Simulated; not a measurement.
# The crystal structure of Ga₂AsP

Ga₂AsP (space group P4̄m2, No. 115), a = 3.931 Å and c = 5.554 Å. This is the relaxed structure, by r²SCAN.

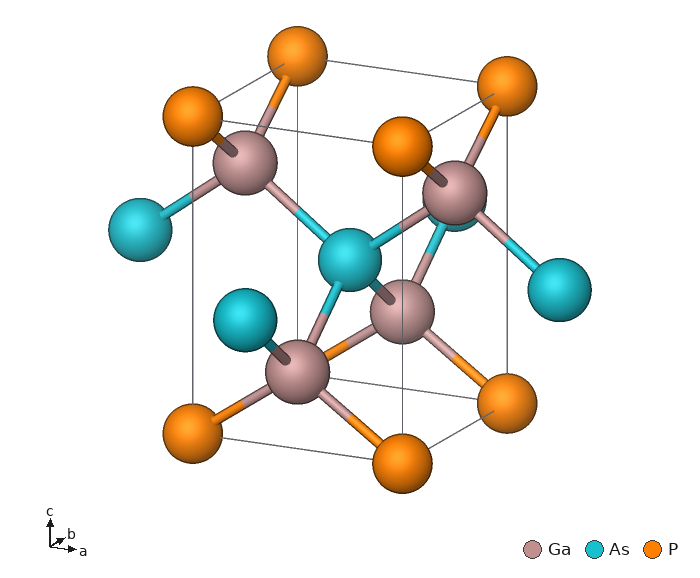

The frame is the conventional cell. Atoms beyond the cell are drawn where they complete the neighbours of those inside.

Each Ga has two As and two P neighbours, 2.38–2.43 Å away, at the corners of a tetrahedron. Each As is bound to four Ga. Each P is bound to four Ga. Taken together, the bonds run through the whole crystal in three dimensions.

The conventional cell holds 1 formula unit in 85.8 Å³, which makes a density of 4.75 g/cm³. This arrangement was built for the calculation; it isn't taken from a measured crystal.

The run (cell relaxation, r2SCAN, Ga2AsP, 4 atoms, k-mesh 6×6×4, cutoff 500 eV) took 11 s on 4 threads of Arm Neoverse V1, shared host.
